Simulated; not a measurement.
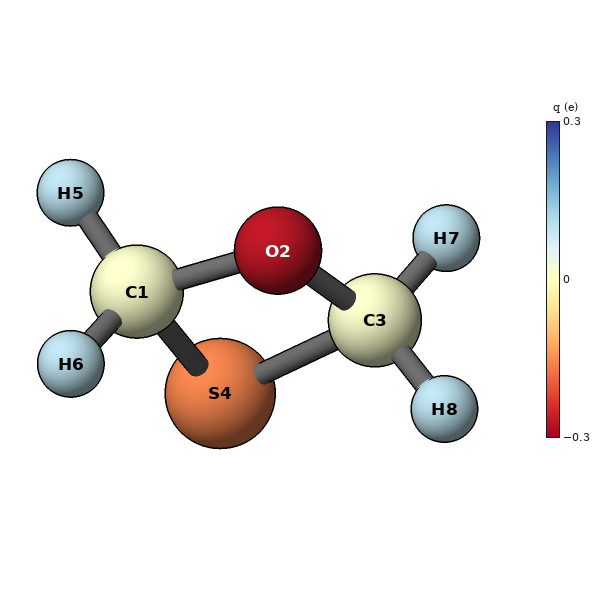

Atoms are coloured by their Mulliken charges. The computed structure is the end point of a PBE0-D4/def2-TZVP optimisation. Level of theory: RKS PBE-D4/def2-TZVPP.

**Which atom carries the highest charge (most positive or least negative)?**

H5, H6, H7, H8 (0.10 e).

**And the lowest?**

O2 (−0.27 e).

List the Mulliken charges.

```csv
atom,value (e)
C1,0.01
O2,−0.27
C3,0.01
S4,−0.16
H5,0.10
H6,0.10
H7,0.10
H8,0.10
```

Mulliken values depend strongly on the basis set and can even reverse the polarity of a bond.

Cost: the PBE-D4/def2-TZVPP single point behind this (8 atoms in its input) took 1.6 s (wall time) on 2 threads of Intel Xeon Platinum 8581C. The host was shared with other jobs. The program was a development build.
